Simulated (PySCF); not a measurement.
**Run report: C$_{4}$H$_{4}$F$_{2}$, NMR shielding calculation**

C$_{4}$H$_{4}$F$_{2}$, computed with GIAO HSE06/pcSseg-1 NMR shielding, non-relativistic, gas phase (PySCF 2.14.0).

The geometry comes from this level: GFN2-xTB. Figures and captions count atoms from 1; the log counts them from 0 in places.

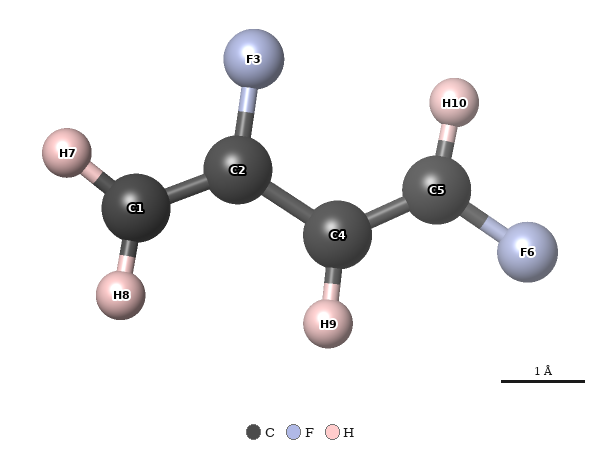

Fig. 1: The input geometry (ball-and-stick view, seen on its broad side; atoms are numbered from 1 in the order of the input). Bond lengths as drawn: C–C 1.33 to 1.45 Å, C–F 1.34 to 1.35 Å and C–H 1.07 to 1.08 Å.

Results in brief

```json
{"quantity": "outcome", "value": "converged"}
{"quantity": "total energy", "value": "−354.087811 hartree"}
{"quantity": "HOMO", "value": "−6.61 eV"}
{"quantity": "LUMO", "value": "−1.41 eV"}
{"quantity": "dipole moment", "value": "0.97 D"}
{"quantity": "isotropic shielding, C", "value": "15.7 to 86.5 ppm"}
{"quantity": "isotropic shielding, F", "value": "287.5 to 291.4 ppm"}
{"quantity": "isotropic shielding, H", "value": "24.3 to 27.1 ppm"}
{"quantity": "hardware", "value": "1 CPU thread, shared host"}
{"quantity": "wall time", "value": "19 s"}
{"quantity": "peak memory", "value": "0.57 GiB"}
```

Remarks

Settings chosen away from the usual ones: HSE06/pcSseg-1.

Input
```
{"job": {"kind": "nmr", "xc": "HSE06", "basis": "pcSseg-1", "pop": true}, "charge": 0, "multiplicity": 1}
C     -1.729960     0.065274    -0.733561
C     -0.429322     0.239970    -0.533350
F      0.279549     0.975826    -1.422536
C      0.348843    -0.284516     0.567106
C      1.651903    -0.060854     0.695710
F      2.347477    -0.557019     1.722529
H     -2.222210     0.497419    -1.585180
H     -2.319733    -0.511785    -0.048018
H     -0.182480    -0.877337     1.295155
H      2.264816     0.517678     0.019618
```

The first line tells a small driver script what to run in PySCF; the rest is the geometry in Å.

Run as:
```bash
OMP_NUM_THREADS=1 python <driver script> task.json out
```

Output
```
coarse grid: 9000 points
cycle   1  E = -353.9666312444  dE =  8.160e-01  |g| = 6.098e-01  |ddm| = 2.856e+00
cycle   2  E = -353.8774818045  dE =  8.915e-02  |g| = 8.939e-01  |ddm| = 1.045e+00
cycle   3  E = -354.0304845752  dE = -1.530e-01  |g| = 1.298e-01  |ddm| = 7.137e-01
cycle   4  E = -354.0347522749  dE = -4.268e-03  |g| = 5.736e-02  |ddm| = 1.698e-01
cycle   5  E = -354.0354509777  dE = -6.987e-04  |g| = 1.573e-02  |ddm| = 5.247e-02
cycle   6  E = -354.0355005831  dE = -4.961e-05  |g| = 3.912e-03  |ddm| = 1.506e-02
cycle   7  E = -354.0355033226  dE = -2.739e-06  |g| = 1.914e-03  |ddm| = 4.291e-03
final grid: 89528 points
cycle   8  E = -354.0877822337  dE = -1.980e-05  |g| = 1.383e-02  |ddm| = 2.565e-02
cycle   9  E = -354.0877134209  dE =  6.881e-05  |g| = 2.381e-02  |ddm| = 2.756e-02
cycle  10  E = -354.0878105466  dE = -9.713e-05  |g| = 1.684e-03  |ddm| = 1.876e-02
cycle  11  E = -354.0878113077  dE = -7.611e-07  |g| = 3.359e-04  |ddm| = 1.620e-03
cycle  12  E = -354.0878113294  dE = -2.168e-08  |g| = 1.343e-04  |ddm| = 2.990e-04
cycle  13  E = -354.0878113332  dE = -3.802e-09  |g| = 4.995e-05  |ddm| = 1.359e-04
cycle  14  E = -354.0878113338  dE = -6.264e-10  |g| = 1.024e-05  |ddm| = 4.988e-05
```

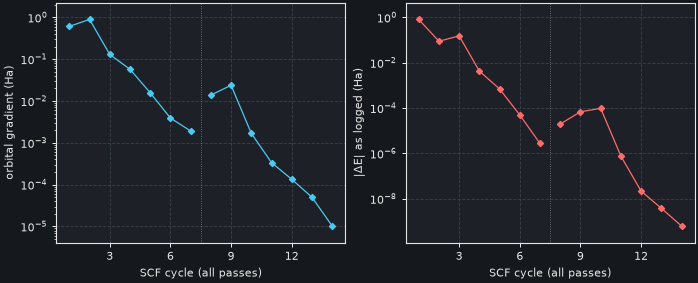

Fig. 2: Convergence of the self-consistent field: orbital gradient and size of the energy change against the SCF cycle. The dotted line marks the change from a coarse to the final integration grid. The first 7 cycles use a coarse grid, the final grid takes over at cycle 8, and the field converges after 14 cycles in all.

```
converged SCF energy = -354.0878113338

GIAO shielding tensors (ppm)
atom      isotropic    diamagn.    paramagn.     s11        s22        s33       span
  0 C       86.535     256.754    -170.220     -7.069    108.867    157.805    164.875
  1 C       15.685     248.732    -233.047    -88.061     59.094     76.022    164.083
  2 F      287.482     476.119    -188.637    182.537    302.860    377.048    194.511
  3 C       72.828     258.354    -185.525    -20.091     95.857    142.719    162.809
  4 C       21.138     250.181    -229.043    -70.115     52.424     81.105    151.220
  5 F      291.387     469.461    -178.074    189.551    262.163    422.447    232.896
  6 H       26.761      29.367      -2.606     24.106     25.224     30.954      6.848
  7 H       27.106      31.260      -4.155     25.137     25.734     30.446      5.309
  8 H       25.753      31.778      -6.025     23.932     24.100     29.226      5.294
  9 H       24.315      29.803      -5.488     21.430     23.002     28.513      7.083
```

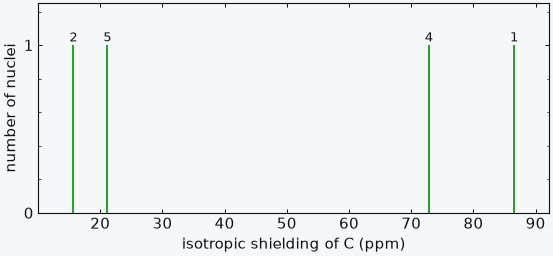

Fig. 3: Isotropic shieldings of the carbon nuclei in this fixed geometry, labelled by atom number; shielding grows to the right, so chemical shift grows to the left. The least shielded is C2 (15.7 ppm), the most shielded C1 (86.5 ppm).

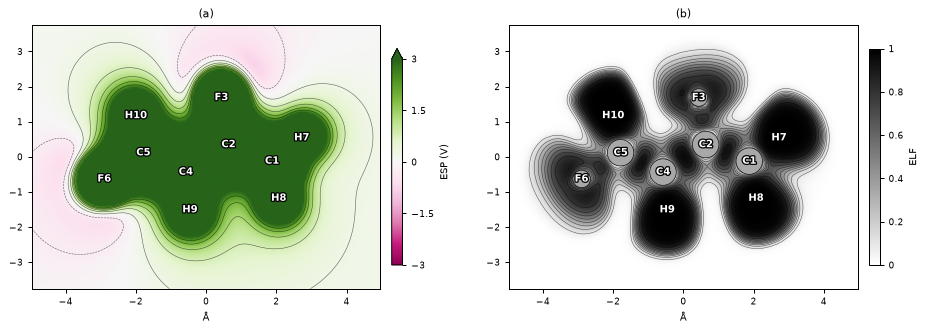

Fig. 4: (a) molecular electrostatic potential; (b) ELF on the molecular plane. Grey discs, where drawn, cover atomic cores. Atoms in the plane: C, F and H. C–C (1.33 Å): the ELF peaks at about 0.95 between the atoms; a multiple bond by its length, whose ELF region spreads away from the axis. C–F (1.34 Å): the ELF peaks at about 0.85 between the atoms (a shared but strongly polarised pair). C–H (1.07 Å): the ELF climbs to about 1 towards the hydrogen, as it does in any bond to H (a covalent bond by its length). C–C (1.45 Å): the ELF peaks at about 0.95 between the atoms, which marks localised, shared-pair bonding.

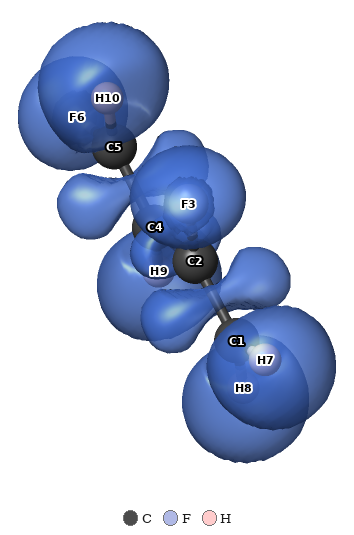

Fig. 5: Isosurface of the electron localisation function at 0.75 (blue), seen at an oblique angle. Core shells and regions of very low density are left out. Values along the shortest contacts: C–C (1.33 Å): the ELF peaks at about 0.95 between the atoms; a double or triple bond. C–F (1.34 Å): the ELF peaks at about 0.85 between the atoms, which marks a polar covalent bond.

Hardware: one thread of Arm Neoverse V1. The machine was shared with other jobs.
